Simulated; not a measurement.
C5H5In (SMILES C#[C][In]([CH3])[C]#C)

Input

```
crystal:
  periodic: [false, false, false]
  atoms:
    - {symbol: C, position_ang: [2.774629, -0.418036, -1.666768]}
    - {symbol: C, position_ang: [1.743559, -0.261028, -1.054084]}
    - {symbol: In, position_ang: [-0.009037, -0.001840, 0.058730]}
    - {symbol: C, position_ang: [-0.053935, -0.262713, 2.173870]}
    - {symbol: C, position_ang: [-1.701407, 0.523192, -1.052280]}
    - {symbol: C, position_ang: [-2.700277, 0.827377, -1.662859]}
    - {symbol: H, position_ang: [3.678922, -0.554401, -2.215465]}
    - {symbol: H, position_ang: [0.108151, -1.315505, 2.411947]}
    - {symbol: H, position_ang: [-1.012994, 0.052473, 2.582071]}
    - {symbol: H, position_ang: [0.748103, 0.315146, 2.634672]}
    - {symbol: H, position_ang: [-3.575704, 1.095344, -2.209834]}
basis:
  gaussian: {orbitals: def2-TZVPP}
hamiltonian: {xc: pbe0, dispersion: d4}
output: {orbitals: {seedname: orbitals}}
```

Launched as:

```sh
dft run in.yaml --threads 4 --pin off --events-out ev --progress --plain --max-ram 10444MiB
```

Geometry: PBE0-D4/def2-TZVP; core potentials replace the inner electrons of In.

All numbers below come from RKS PBE0-D4/def2-TZVPP.

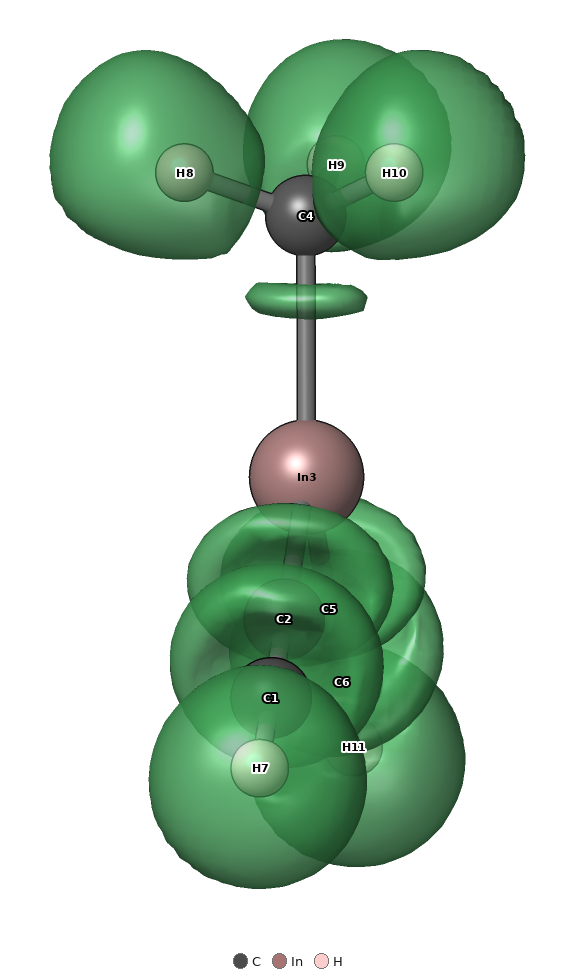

Figure 1. Isosurface of the electron localisation function at 0.8 (green), seen at an oblique angle. Core shells and regions of very low density are left out.

Q: Where are the electrons localised?

A: The ELF exceeds this value in two regions between bonded C–C atoms (shared pairs), five regions around hydrogen nuclei and three lobes of the valence shell of C pointing towards In (polar bonds). Profiles from the grid: C–C (1.21 Å): the ELF peaks at about 0.85 between the atoms; a multiple bond. C–In (2.09 Å): the ELF peaks at about 0.90 in the valence shell of C, 0.7 Å from its nucleus, and drops to about 0.20 between the two atoms.

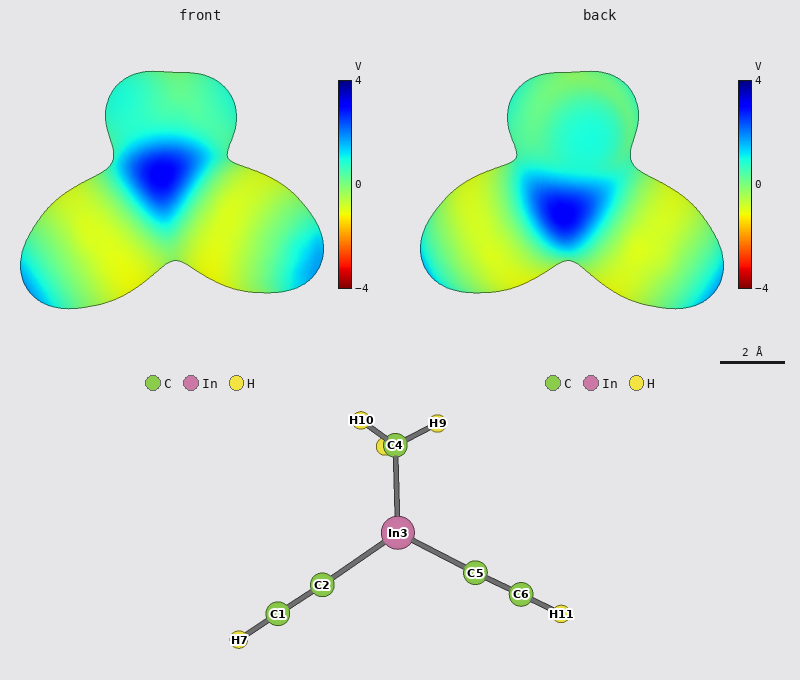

Figure 2. The electrostatic potential painted on the density surface at 0.002 e/bohr³, seen from the front and from behind; the colour scale runs from red (negative) to blue (positive). The bare structure is drawn below in the same view.

Q: Describe the electrostatic potential map.

A: The most negative region (about −1.1 V, or −25 kcal/mol for a unit charge) lies over C1, C2, C5 and C6, the most positive (about +3.1 V, or +71 kcal/mol for a unit charge) over In3.

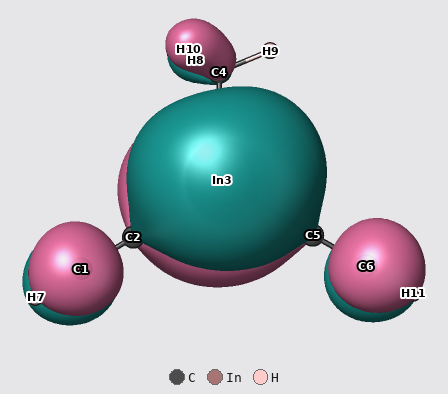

Figure 3. The LUMO at ±0.06 Å⁻³ᐟ² (teal and pink are the two phases), seen across its widest extent.

Q: What is the character of this orbital?

A: By Hirshfeld shares it lies mainly on In3 (about 60 %), C6 (about 10 %), C1 (about 10 %), C5 (about 5 %) and C2 (about 5 %). Its energy is −1.76 eV.

Timing: the PBE0-D4/def2-TZVPP single point behind this (11 atoms in its input) needed 3.9 s of wall time on 4 threads of AMD EPYC 7B13. The host was shared, and the program was a development build.
